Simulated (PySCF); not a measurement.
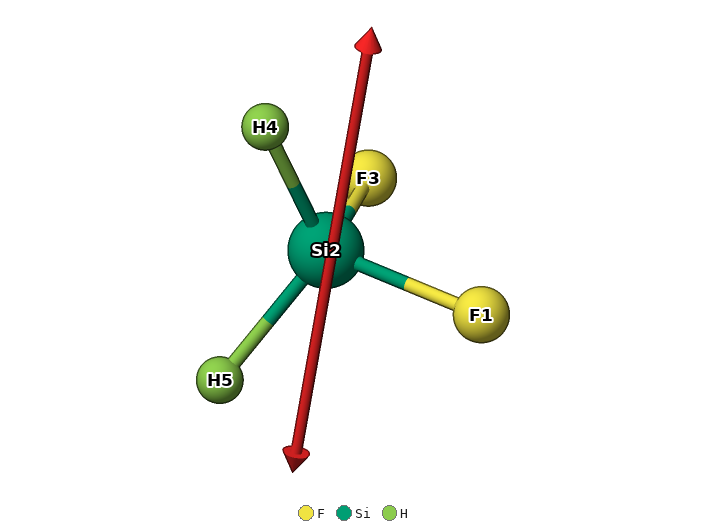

The double arrow shows the direction of the transition dipole to excited singlet state 2 (its length means nothing). The computed structure is the end point of a PBE0-D3(BJ)/def2-SVP optimisation. No frequency run is at hand to confirm it as a minimum. Method: TDDFT ωB97X-D/def2-SVPD, vertical, gas phase, core orbitals frozen in the response (PySCF 2.14.0).

Question: Where does the transition lie, and how strong is it?

Answer: 8.96 eV (138 nm), oscillator strength 0.040, mainly HOMO → LUMO+1 (weight 0.87); transition dipole 1.08 D.

The TDDFT wB97X-D/def2-SVPD run behind this (5 atoms in its input) took 6.6 s of wall time on one thread (processor not recorded).
